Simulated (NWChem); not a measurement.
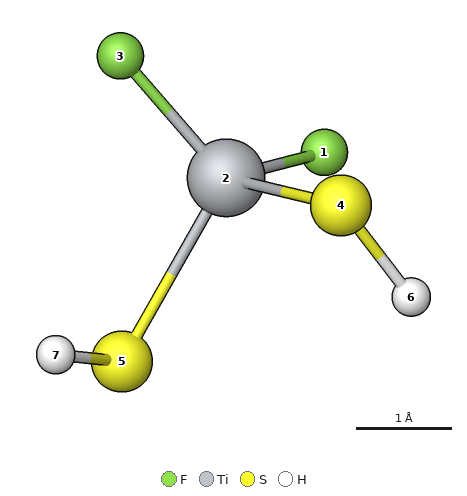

**Figure 1.** The structure as given in the input (ball-and-stick view, seen at a tilt; atoms are numbered from 1 in the order of the input). Sticks mark near contacts. Bond lengths as drawn: F–Ti 1.74 Å, H–S 1.35 Å and S–Ti 2.28 Å.

# TiH$_{2}$S$_{2}$F$_{2}$: energy and gradient calculation (part 1 of 2)

- system: TiH$_{2}$S$_{2}$F$_{2}$, SMILES [F][Ti]([F])([SH])[SH]
- method: HF/def2-SVP, RHF (NWChem 7.3.0)

The geometry comes from this level: PBE0-D4/def2-TZVP.

**What the program printed**
```
Northwest Computational Chemistry Package (NWChem) 7.3.0
             --------------------------------------------------------

           Job information
           ---------------

    nwchem branch   = 7.3.0
    use scalapack   = T
    input           = sp.nw
    prefix          = sp.
    data base       = ./sp.db
    status          = startup
    nproc           =        1

           Memory information
           ------------------

    heap     =     72089600 doubles =      550.0 Mbytes
    stack    =     72089597 doubles =      550.0 Mbytes
    global   =    144179200 doubles =     1100.0 Mbytes (distinct from heap & stack)
    total    =    288358397 doubles =     2200.0 Mbytes
    verify   = yes
    hardfail = no

           Directory information
           ---------------------

  0 permanent = .
  0 scratch   = .

                                NWChem Input Module
                                -------------------

 Scaling coordinates for geometry "geometry" by  1.889725989
 (inverse scale =  0.529177249)

                             Geometry "geometry" -> ""
                             -------------------------

 Output coordinates in angstroms (scale by  1.889725989 to convert to a.u.)

  No.       Tag          Charge          X              Y              Z
 ---- ---------------- ---------- -------------- -------------- --------------
    1 F                    9.0000    -0.36960000    -2.12080000    -0.18380000
    2 Ti                  22.0000     0.23390000    -0.54850000     0.26150000
    3 F                    9.0000     1.48340000    -0.52060000     1.47510000
    4 S                   16.0000    -1.41550000     0.76340000     1.12070000
    5 S                   16.0000     0.95730000     0.35340000    -1.69890000
    6 H                    1.0000    -2.19570000     0.53450000     0.04540000
    7 H                    1.0000     1.36720000     1.47060000    -1.06560000

      Atomic Mass
      -----------

      F                 18.998400
      Ti                45.948000
      S                 31.972070
      H                  1.007825

 Effective nuclear repulsion energy (a.u.)     459.8890525735

            Nuclear Dipole moment (a.u.)
            ----------------------------
        X                 Y               Z
 ---------------- ---------------- ----------------
    13.2475460977   -30.1707982159    13.4232906147

            XYZ format geometry
            -------------------
     7
 geometry
 F                    -0.36960000    -2.12080000    -0.18380000
 Ti                    0.23390000    -0.54850000     0.26150000
 F                     1.48340000    -0.52060000     1.47510000
 S                    -1.41550000     0.76340000     1.12070000
 S                     0.95730000     0.35340000    -1.69890000
 H                    -2.19570000     0.53450000     0.04540000
 H                     1.36720000     1.47060000    -1.06560000

 ==============================================================================
                                internuclear distances
 ------------------------------------------------------------------------------
       center one      |      center two      | atomic units |  angstroms
 ------------------------------------------------------------------------------
    2 Ti               |   1 F                |     3.29194  |     1.74202
    3 F                |   2 Ti               |     3.29206  |     1.74208
    4 S                |   2 Ti               |     4.30087  |     2.27592
    5 S                |   2 Ti               |     4.30090  |     2.27594
    6 H                |   4 S                |     2.54754  |     1.34810
    7 H                |   5 S                |     2.54743  |     1.34804
 ------------------------------------------------------------------------------
                         number of included internuclear distances:          6
 ==============================================================================

 ==============================================================================
                                 internuclear angles
 ------------------------------------------------------------------------------
        center 1       |       center 2       |       center 3       |  degrees
 ------------------------------------------------------------------------------
    1 F                |   2 Ti               |   3 F                |   116.17
    1 F                |   2 Ti               |   4 S                |   111.45
    1 F                |   2 Ti               |   5 S                |   104.34
    3 F                |   2 Ti               |   4 S                |   104.33
    3 F                |   2 Ti               |   5 S                |   111.45
    4 S                |   2 Ti               |   5 S                |   109.09
    2 Ti               |   4 S                |   6 H                |    91.17
    2 Ti               |   5 S                |   7 H                |    91.17
 ------------------------------------------------------------------------------
                            number of included internuclear angles:          8
 ==============================================================================

 Summary of "ao basis" -> "" (spherical)
 ------------------------------------------------------------------------------
       Tag                 Description            Shells   Functions and Types
 ---------------- ------------------------------  ------  ---------------------
 *                          def2-SVP                  on all atoms

                      Basis "ao basis" -> "ao basis" (spherical)
                      -----
  [basis functions not shown]

 Summary of "ao basis" -> "ao basis" (spherical)
 ------------------------------------------------------------------------------
       Tag                 Description            Shells   Functions and Types
 ---------------- ------------------------------  ------  ---------------------
 F                          def2-SVP                 6       14   3s2p1d
 Ti                         def2-SVP                11       31   5s3p2d1f
 S                          def2-SVP                 8       18   4s3p1d
 H                          def2-SVP                 3        5   2s1p

                                 NWChem SCF Module
                                 -----------------

  ao basis        = "ao basis"
  functions       =   105
  atoms           =     7
  closed shells   =    37
  open shells     =     0
  charge          =   0.00
  wavefunction    = RHF
  input vectors   = atomic
  output vectors  = ./sp.movecs
  use symmetry    = F
  symmetry adapt  = F

 Summary of "ao basis" -> "ao basis" (spherical)
 ------------------------------------------------------------------------------
       Tag                 Description            Shells   Functions and Types
 ---------------- ------------------------------  ------  ---------------------
 F                          def2-SVP                 6       14   3s2p1d
 Ti                         def2-SVP                11       31   5s3p2d1f
 S                          def2-SVP                 8       18   4s3p1d
 H                          def2-SVP                 3        5   2s1p

 Forming initial guess at       0.1s

      Superposition of Atomic Density Guess
      -------------------------------------

 Sum of atomic energies:       -1842.53676424

      Non-variational initial energy
      ------------------------------

 Total energy =   -1842.770498
 1-e energy   =   -3456.990248
 2-e energy   =    1154.330697
 HOMO         =      -0.327072
 LUMO         =      -0.009245

 Starting SCF solution at       1.0s

 ----------------------------------------------
         Quadratically convergent ROHF

 Convergence threshold     :          1.000E-08
 Maximum no. of iterations :           80
 Final Fock-matrix accuracy:          1.000E-10
 ----------------------------------------------

              iter       energy          gnorm     gmax       time
             ----- ------------------- --------- --------- --------
                 1    -1842.8367429645  2.11D+00  3.74D-01      2.9
                 2    -1843.1371441240  5.36D-01  1.08D-01     10.6
                 3    -1843.1534100382  4.17D-01  1.21D-01     14.5
                 4    -1843.1686178040  1.43D-01  2.90D-02     18.3
                 5    -1843.1711043892  1.23D-02  4.94D-03     24.7
                 6    -1843.1711633994  2.58D-04  5.79D-05     36.0
                 7    -1843.1711634098  6.43D-08  2.58D-08     52.8
                 8    -1843.1711634098  4.07D-10  7.45D-11     63.3

       Final RHF  results
       ------------------

         Total SCF energy =  -1843.171163409763
      One-electron energy =  -3455.380045083491
      Two-electron energy =   1152.319829100264
 Nuclear repulsion energy =    459.889052573464

        Time for solution =     62.3s

             Final eigenvalues
             -----------------

              1
    1 -183.5925
    2  -91.9401
    3  -91.9401
    4  -26.3025
    5  -26.3025
    6  -21.7619
    7  -18.1368
    8  -18.1352
    9  -18.1351
   10   -8.9775
   11   -8.9775
   12   -6.6647
   13   -6.6647
   14   -6.6639
   15   -6.6639
   16   -6.6622
   17   -6.6622
   18   -3.1139
   19   -2.0489
   20   -2.0330
   21   -2.0233
   22   -1.5442
   23   -1.5296
   24   -0.9770
   25   -0.9681
   26   -0.7046
   27   -0.6976
   28   -0.6751
   29   -0.6734
   30   -0.6666
   31   -0.6547
   32   -0.5664
   33   -0.5638
   34   -0.4637
   35   -0.4594
   36   -0.4315
   37   -0.3921
   38    0.0222
   39    0.0238
   40    0.0373
   41    0.0543
   42    0.0693
   43    0.0716
   44    0.1607
   45    0.1908
   46    0.2702
   47    0.2898

                       ROHF Final Molecular Orbital Analysis
                       -------------------------------------

 Vector   24  Occ=2.000000D+00  E=-9.769637D-01
              MO Center= -2.4D-01,  5.9D-01, -3.1D-01, r^2= 4.0D+00
   Bfn.  Coefficient  Atom+Function         Bfn.  Coefficient  Atom+Function
  ----- ------------  ---------------      ----- ------------  ---------------
    62      0.454591  4 S  s                 80      0.455485  5 S  s
    61     -0.327724  4 S  s                 79     -0.328370  5 S  s
    63      0.223303  4 S  s                 81      0.223735  5 S  s

 Vector   25  Occ=2.000000D+00  E=-9.681261D-01
              MO Center= -2.5D-01,  5.9D-01, -3.0D-01, r^2= 4.1D+00
   Bfn.  Coefficient  Atom+Function         Bfn.  Coefficient  Atom+Function
  ----- ------------  ---------------      ----- ------------  ---------------
    62      0.460420  4 S  s                 80     -0.459525  5 S  s
    61     -0.332102  4 S  s                 79      0.331458  5 S  s
    63      0.226737  4 S  s                 81     -0.226297  5 S  s

 Vector   26  Occ=2.000000D+00  E=-7.045964D-01
              MO Center=  5.4D-01, -1.3D+00,  6.2D-01, r^2= 2.6D+00
   Bfn.  Coefficient  Atom+Function         Bfn.  Coefficient  Atom+Function
  ----- ------------  ---------------      ----- ------------  ---------------
     5      0.432159  1 F  py                 8     -0.309361  1 F  py
    51     -0.270904  3 F  pz                49     -0.259872  3 F  px
    50      0.219935  3 F  py                54      0.196047  3 F  pz
    52      0.188827  3 F  px                17      0.158076  2 Ti s

 Vector   27  Occ=2.000000D+00  E=-6.975652D-01
              MO Center=  5.2D-01, -1.2D+00,  6.1D-01, r^2= 2.7D+00
   Bfn.  Coefficient  Atom+Function         Bfn.  Coefficient  Atom+Function
  ----- ------------  ---------------      ----- ------------  ---------------
     5      0.304279  1 F  py                49      0.305369  3 F  px
    51      0.268868  3 F  pz                 4      0.242722  1 F  px
     8     -0.230401  1 F  py                52     -0.227691  3 F  px
    54     -0.201436  3 F  pz                 6      0.194339  1 F  pz
     7     -0.176588  1 F  px                50      0.154571  3 F  py

 Vector   28  Occ=2.000000D+00  E=-6.751196D-01
              MO Center=  5.3D-01, -1.3D+00,  6.1D-01, r^2= 2.6D+00
   Bfn.  Coefficient  Atom+Function         Bfn.  Coefficient  Atom+Function
  ----- ------------  ---------------      ----- ------------  ---------------
     4      0.433703  1 F  px                49     -0.355256  3 F  px
     7     -0.311207  1 F  px                52      0.259846  3 F  px
    50     -0.191082  3 F  py                51      0.180911  3 F  pz

 Vector   29  Occ=2.000000D+00  E=-6.734448D-01
              MO Center=  5.4D-01, -1.3D+00,  6.2D-01, r^2= 2.6D+00
   Bfn.  Coefficient  Atom+Function         Bfn.  Coefficient  Atom+Function
  ----- ------------  ---------------      ----- ------------  ---------------
     6      0.430299  1 F  pz                50     -0.331716  3 F  py
     9     -0.308256  1 F  pz                51     -0.294552  3 F  pz
    53      0.233830  3 F  py                54      0.219005  3 F  pz
```

Cost: the NWChem run behind this (7 atoms in its input) needed 74 s on one thread of Intel Xeon Platinum 8259CL (Skylake/Cascade Lake). Command: `nwchem sp.nw > sp.out`. The host was shared, so the time is rough.
